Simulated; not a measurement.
# Be on the In site in InP: how the atoms around it move

Be on the In site in InP, a crystal with space group F4̄3m: charge state +1, in a supercell of 54 atoms whose total spin moment was set to 2 μB. The atoms were relaxed with r²SCAN.

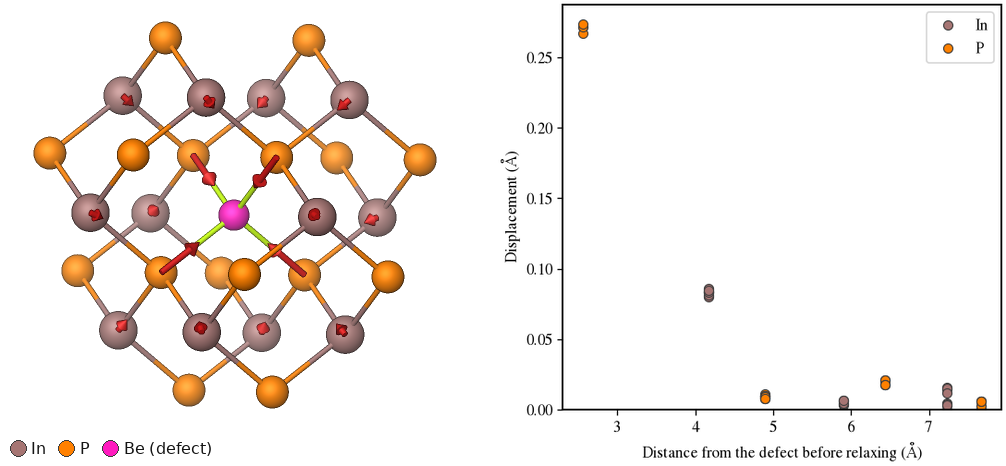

Left: the surroundings of the defect before relaxing, with arrows 5 times as long as the displacements. Right: how far each other atom moves.

The nearest neighbours of the Be atom are four P. Their distance from it shrinks from 2.56 to 2.29 Å on average. The largest displacement of another atom is 0.27 Å; beyond 6.3 Å, half the shortest distance between a defect and its periodic image, no atom moves by more than 0.03 Å.

Run time: 14 min on 8 threads of Arm Neoverse V1, shared host (relaxation of atoms, r2SCAN, spin-polarised, BeIn26P27, 54 atoms, charge +1, k-mesh 2×2×2, cutoff 500 eV).
